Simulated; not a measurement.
# Cl4H3SiSn with multiplicity 2: two geometries relaxed

Are the two ends of the reaction (atom abstraction by a radical) separate minima, and which lies lower? Each is relaxed from a guess. Meant to form: Cl2–Si6; to break: Sn1–Cl2. The start is a guess near the saddle point, from which both ends are pulled out.

All numbers below are computed with an electronic-structure code (UKS PBE/def2-SVP).

**1. Starting point**

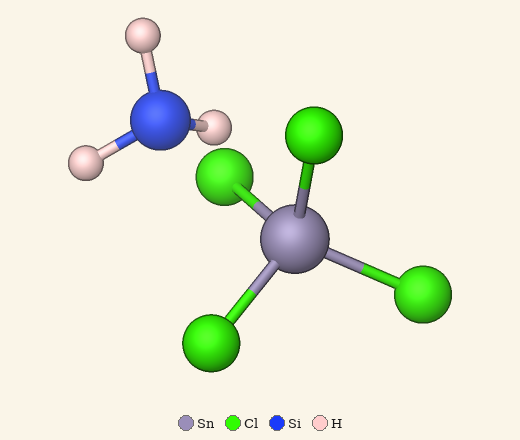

Start, viewed from a free direction; tin purple, chlorine green, silicon blue, hydrogen pink.

As a file:

```xyz
9

Sn    0.0000    0.0000    0.0000
Cl    0.0000    0.0000    2.6600
Cl    2.2726    0.0000   -0.8025
Cl   -1.1351    1.9666   -0.8025
Cl   -1.1351   -1.9666   -0.8025
Si    0.0000    0.0000    5.0900
H    -0.7436   -1.1581    5.5774
H     1.3747   -0.0649    5.5774
H    -0.6311    1.2230    5.5774
```

**2. Pulling towards end A**

Springs on the bonds that form and break draw the guess towards this end; the thresholds are loose.

The input, input.yaml:

```yaml
crystal:
  periodic: [false, false, false]
  atoms:
    - { symbol: Sn, position_ang: [0.0, 0.0, 0.0] }
    - { symbol: Cl, position_ang: [0.0, 0.0, 2.66] }
    - { symbol: Cl, position_ang: [2.2726, 0.0, -0.8025] }
    - { symbol: Cl, position_ang: [-1.1351, 1.9666, -0.8025] }
    - { symbol: Cl, position_ang: [-1.1351, -1.9666, -0.8025] }
    - { symbol: Si, position_ang: [0.0, 0.0, 5.09] }
    - { symbol: H, position_ang: [-0.7436, -1.1581, 5.5774] }
    - { symbol: H, position_ang: [1.3747, -0.0649, 5.5774] }
    - { symbol: H, position_ang: [-0.6311, 1.223, 5.5774] }
magnetization:
  spin_polarized: true
  initial_magnetization: 1
basis:
  gaussian: { orbitals: def2-SVP }
hamiltonian:
  xc: pbe
relax:
  f_tol: 0.15
  max_steps: 25
  restrain:
    - { distance: [1, 5], at: 3.33, k: 30.0 }
    - { distance: [0, 1], at: 2.41, k: 30.0 }
output:
  orbitals: {}
```

Run with:

```console
dft run input.yaml --threads 4 --pin off --max-ram 5120MiB --backend cpu --events-out ev --progress --plain --runs-dir out
```

What it wrote:

```text
Warning: RAYON_NUM_THREADS=4 ignored (pool sized by the plan → 4); use --threads N
The last accepted step is kept in <dir> (removed where the run ends without a failure and the disk answers)
Engine: dft, aarch64-unknown-linux-gnu
Functional definition: PBE
  parameter kappa = 0.804
  parameter beta = 0.06672455060314922
  exchange = pbe_x(kappa = kappa, mu = beta*pi^2/3)
  correlation = pbe_c(beta = beta)
1441 factors; their error is unknown
mean field evaluation 1: about -63807.0171 eV, gradient 1.8e1 eV
mean field evaluation 2: about -63802.5021 eV, gradient 3.3e1 eV
mean field evaluation 4: about -63808.9808 eV, gradient 1.5e0 eV
mean field evaluation 8: about -63808.9975 eV, gradient 6.8e-2 eV
mean field evaluation 16: about -63808.9131 eV, gradient 9.8e-5 eV
mean field -63808.91307692 eV, -2344.9343043420 hartree, gradient 2.6e-5 eV, S^2 0.752042; 0 other end points of the search recorded, 0 dependent functions left out
the calculation of the forces begins
reference -63808.91312450 eV, -2344.9343060907 hartree; 54, 53 occupied and 77, 78 virtual orbitals, 1441 factors
relax step   1: F+E_penalty+E_count = -63808.91307692 eV  Δ(F+E_penalty+E_count) = +0.000e0 eV  max|allowed force component| = 1.990e0 eV/Å  E_restraint = 13.08750000 eV  max|allowed force component, restraints' pulls added| = 3.251e1 eV/Å  Δτ_max = 0.0000 Å  (30 SCF iters, accepted)
  distance Cl 1 - Si 5 = 2.4300 Å
  distance Sn 0 - Cl 1 = 2.6600 Å
these checks for a lower state are left out or cut short: starts, cluster_reference, orbital_swaps, neighbouring_geometries, increment
1441 factors; their error is unknown
mean field -63808.43552540 eV, -2344.9167546473 hartree, gradient 2.2e-5 eV, S^2 0.754052; 0 other end points of the search recorded, 0 dependent functions left out
the calculation of the forces begins
reference -63808.43557305 eV, -2344.9167563984 hartree; 54, 53 occupied and 77, 78 virtual orbitals, 1441 factors
relax step   2: F+E_penalty+E_count = -63808.43552540 eV  Δ(F+E_penalty+E_count) = +4.776e-1 eV  max|allowed force component| = 1.420e0 eV/Å  E_restraint = 4.41831324 eV  max|allowed force component, restraints' pulls added| = 1.654e1 eV/Å  Δτ_max = 0.1949 Å  (35 SCF iters, accepted)
  distance Cl 1 - Si 5 = 2.7894 Å
  distance Sn 0 - Cl 1 = 2.4585 Å
these checks for a lower state are left out or cut short: starts, cluster_reference, orbital_swaps, neighbouring_geometries, increment
1441 factors; their error is unknown
mean field evaluation 32: about -63808.2251 eV, gradient 1.4e-4 eV
mean field -63808.22506302 eV, -2344.9090202976 hartree, gradient 8.8e-6 eV, S^2 0.753872; 0 other end points of the search recorded, 0 dependent functions left out
the calculation of the forces begins
reference -63808.22511171 eV, -2344.9090220871 hartree; 54, 53 occupied and 77, 78 virtual orbitals, 1441 factors
relax step   3: F+E_penalty+E_count = -63808.22506302 eV  Δ(F+E_penalty+E_count) = +2.105e-1 eV  max|allowed force component| = 9.411e-1 eV/Å  E_restraint = 0.48707672 eV  max|allowed force component, restraints' pulls added| = 4.299e0 eV/Å  Δτ_max = 0.1950 Å  (37 SCF iters, accepted)
  distance Cl 1 - Si 5 = 3.1574 Å
  distance Sn 0 - Cl 1 = 2.3584 Å
these checks for a lower state are left out or cut short: starts, cluster_reference, orbital_swaps, neighbouring_geometries, increment
1441 factors; their error is unknown
mean field -63808.28568136 eV, -2344.9112479804 hartree, gradient 1.7e-5 eV, S^2 0.753671; 0 other end points of the search recorded, 0 dependent functions left out
the calculation of the forces begins
reference -63808.28573138 eV, -2344.9112498188 hartree; 54, 53 occupied and 77, 78 virtual orbitals, 1441 factors
relax step   4: F+E_penalty+E_count = -63808.28568136 eV  Δ(F+E_penalty+E_count) = -6.062e-2 eV  max|allowed force component| = 7.566e-1 eV/Å  E_restraint = 0.00177965 eV  max|allowed force component, restraints' pulls added| = 4.327e-1 eV/Å  Δτ_max = 0.1845 Å  (33 SCF iters, accepted)
  distance Cl 1 - Si 5 = 3.3192 Å
  distance Sn 0 - Cl 1 = 2.4114 Å
these checks for a lower state are left out or cut short: starts, cluster_reference, orbital_swaps, neighbouring_geometries, increment
1441 factors; their error is unknown
mean field -63808.32823044 eV, -2344.9128116304 hartree, gradient 1.9e-5 eV, S^2 0.752954; 0 other end points of the search recorded, 0 dependent functions left out
the calculation of the forces begins
reference -63808.32828100 eV, -2344.9128134883 hartree; 54, 53 occupied and 77, 78 virtual orbitals, 1441 factors
relax step   5: F+E_penalty+E_count = -63808.32823044 eV  Δ(F+E_penalty+E_count) = -4.255e-2 eV  max|allowed force component| = 1.595e-1 eV/Å  E_restraint = 0.00035967 eV  max|allowed force component, restraints' pulls added| = 2.327e-1 eV/Å  Δτ_max = 0.1375 Å  (33 SCF iters, accepted)
  distance Cl 1 - Si 5 = 3.3258 Å
  distance Sn 0 - Cl 1 = 2.4124 Å
these checks for a lower state are left out or cut short: starts, cluster_reference, orbital_swaps, neighbouring_geometries, increment
1441 factors; their error is unknown
mean field -63808.33290675 eV, -2344.9129834818 hartree, gradient 9.5e-6 eV, S^2 0.753027; 0 other end points of the search recorded, 0 dependent functions left out
the calculation of the forces begins
reference -63808.33295711 eV, -2344.9129853324 hartree; 54, 53 occupied and 77, 78 virtual orbitals, 1441 factors
relax step   6: F+E_penalty+E_count = -63808.33290675 eV  Δ(F+E_penalty+E_count) = -4.676e-3 eV  max|allowed force component| = 2.777e-1 eV/Å  E_restraint = 0.00130651 eV  max|allowed force component, restraints' pulls added| = 4.563e-2 eV/Å  Δτ_max = 0.0309 Å  (32 SCF iters, accepted)
  distance Cl 1 - Si 5 = 3.3223 Å
  distance Sn 0 - Cl 1 = 2.4048 Å
1441 factors; their error is unknown
mean field evaluation 64: about -63808.4177 eV, gradient 2.6e-1 eV
mean field -63808.33290675 eV, -2344.9129834818 hartree, gradient 9.4e-6 eV, S^2 0.753027; 1 other end points of the search recorded, 0 dependent functions left out
the calculation of the forces begins
reference -63808.33295711 eV, -2344.9129853324 hartree; 54, 53 occupied and 77, 78 virtual orbitals, 1441 factors
Total energy: -63808.33295711 eV, -2344.9129853324 hartree
Atom 0 at     0.000438     0.000003    -0.219458 Å, force    -0.000079    -0.000003     0.172141 eV/Å
Atom 1 at     0.000135    -0.000014     2.185321 Å, force    -0.000054    -0.000007     0.097261 eV/Å
Atom 2 at     2.217845     0.000015    -1.022882 Å, force     0.022966     0.000008    -0.008156 eV/Å
Atom 3 at    -1.107972     1.920339    -1.023221 Å, force    -0.011474     0.019901    -0.008320 eV/Å
Atom 4 at    -1.107960    -1.920335    -1.023233 Å, force    -0.011461    -0.019906    -0.008330 eV/Å
Atom 5 at    -0.000016    -0.000017     5.507585 Å, force     0.000004     0.000013    -0.277696 eV/Å
Atom 6 at    -0.783810    -1.220653     5.890227 Å, force     0.010929     0.016991     0.011033 eV/Å
Atom 7 at     1.448987    -0.068437     5.890213 Å, force    -0.020110     0.000927     0.011041 eV/Å
Atom 8 at    -0.665246     1.289100     5.890147 Å, force     0.009279    -0.017924     0.011025 eV/Å
Dipole moment:    -0.000137    -0.000004     0.608162 e Å
```

Wall time 21 s (4 threads of Arm Neoverse V2, shared host); peak memory 0.24 GiB.

The steps of the relaxation:

```
step  energy from step 1 (eV)  largest force component (eV/Å)
   1                   0.0000                          1.9899
   2                   0.4776                          1.4201
   3                   0.6880                          0.9411
   4                   0.6274                          0.7566
   5                   0.5848                          0.1595
   6                   0.5802                          0.2777
```

Step 1 is the start. Energies and forces in the table leave out the springs, which the log lists apart; the run stops on the force with the springs' pull added.

After: Bond lengths: Sn1–Cl2 2.405 Å, Sn1–Cl3 2.358 Å, Sn1–Cl4 2.358 Å, Sn1–Cl5 2.358 Å, Si6–H7 1.500 Å, Si6–H8 1.500 Å, Si6–H9 1.500 Å. Angles: Cl2–Sn1–Cl3 109.9°, Cl2–Sn1–Cl4 109.9°, Cl2–Sn1–Cl5 109.9°, Cl3–Sn1–Cl4 109.0°, Cl3–Sn1–Cl5 109.0°, Cl4–Sn1–Cl5 109.0°, H7–Si6–H8 113.7°, H7–Si6–H9 113.7°, H8–Si6–H9 113.7°.

Pairs that crossed the distance rule for bonds on the way: moved apart Cl2–Si6.

[end of part 1 of 2]
